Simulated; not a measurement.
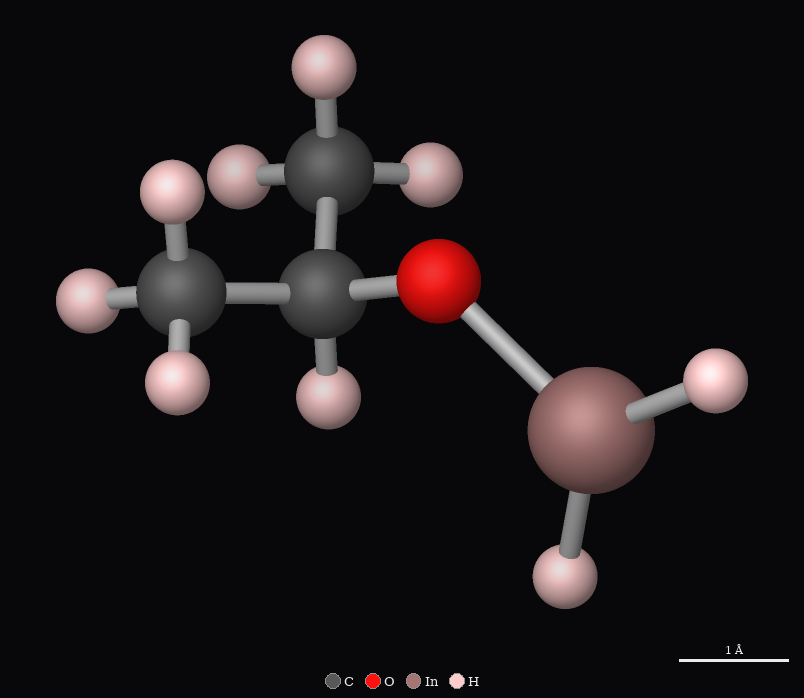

The structure as it stands in the input.

The calculation was set up as follows.

```yaml
crystal:
  periodic: [false, false, false]
  atoms:
    - {symbol: C, position_ang: [-1.434388, 0.275428, 0.800295]}
    - {symbol: C, position_ang: [-0.025941, -0.031768, 0.323018]}
    - {symbol: C, position_ang: [0.442786, -1.392530, 0.807239]}
    - {symbol: O, position_ang: [0.003766, -0.004756, -1.083440]}
    - {symbol: In, position_ang: [1.114444, 1.256460, -2.142336]}
    - {symbol: H, position_ang: [-1.748095, 1.265186, 0.460188]}
    - {symbol: H, position_ang: [-2.132488, -0.460395, 0.392826]}
    - {symbol: H, position_ang: [-1.497994, 0.250054, 1.891482]}
    - {symbol: H, position_ang: [0.651003, 0.731870, 0.745845]}
    - {symbol: H, position_ang: [1.463395, -1.589414, 0.470723]}
    - {symbol: H, position_ang: [-0.204994, -2.173758, 0.401177]}
    - {symbol: H, position_ang: [0.421915, -1.454123, 1.898635]}
    - {symbol: H, position_ang: [2.033020, 2.307302, -1.148623]}
    - {symbol: H, position_ang: [0.913571, 1.020453, -3.817039]}
basis:
  gaussian: {orbitals: def2-SVP}
hamiltonian: {xc: {name: PBE}}
md: {timestep: 1 fs, n_steps: 30, ensemble: nvt_langevin, temperature: 1000, initial_velocities: maxwell_boltzmann, friction: 0.01, seed: 236}
```

It was started with:

```sh
dft run in.yaml --threads 2 --pin off --events-out ev --progress --plain --max-ram 22528MiB --backend cpu
```

Output (its end):

```
mean field -10465.94930453 eV, -384.6165428663 hartree, gradient 2.8e-5 eV, S^2 0.000000; 1 other end points of the search recorded, 0 dependent functions left out
the calculation of the forces begins
reference -10465.94935418 eV, -384.6165446910 hartree; 28, 28 occupied and 99, 99 virtual orbitals, 1455 factors
md step    30: t =    30.00 fs  T =   655.2 K  F+E_penalty+E_count = -10465.94930453 eV  E_kin = 1.185662 eV  (31 SCF iters)
Total energy: -10465.94935418 eV, -384.6165446910 hartree
Atom 0 at    -1.486832     0.311395     0.722037 Å, force     3.848495     0.064997    -4.566373 eV/Å
Atom 1 at     0.053734    -0.118795     0.374946 Å, force     0.922467     1.641005     0.078117 eV/Å
Atom 2 at     0.413172    -1.637348     0.840409 Å, force    -3.424719     2.277640     0.753611 eV/Å
Atom 3 at     0.197721    -0.022378    -1.045726 Å, force    -0.744443    -1.394688     0.527941 eV/Å
Atom 4 at     1.157959     1.337402    -2.119662 Å, force     0.688890     0.688211    -0.445616 eV/Å
Atom 5 at    -1.408367     1.437462     0.668054 Å, force    -1.188206    -0.894162    -0.379623 eV/Å
Atom 6 at    -2.016987    -0.420341     0.035506 Å, force    -0.274286     1.538640    -0.109620 eV/Å
Atom 7 at    -1.679910    -0.059684     1.625869 Å, force    -1.052075    -1.171908     4.859406 eV/Å
Atom 8 at     0.776610     0.778986     0.747570 Å, force    -1.112657    -1.959096     0.350567 eV/Å
Atom 9 at     0.649887    -2.161099    -0.044267 Å, force     0.453873    -0.986068    -1.593636 eV/Å
Atom 10 at    -0.644303    -1.990881     1.191856 Å, force     1.702749    -0.119465    -0.235499 eV/Å
Atom 11 at     1.165384    -1.833856     1.599425 Å, force     0.399729     0.334194     0.591004 eV/Å
Atom 12 at     1.740620     2.592532    -0.999027 Å, force    -0.098644    -0.200817    -0.347382 eV/Å
Atom 13 at     1.299944     0.900052    -3.831263 Å, force    -0.121174     0.181518     0.517101 eV/Å
Dipole moment:     0.132950     0.162736    -0.035104 e Å
```

The calculation finished and met its thresholds.

The run behind this (14 atoms in its input) took 74 s (wall time) on 2 threads of AMD EPYC 7R13. The host was shared with other jobs. The program was a development build.
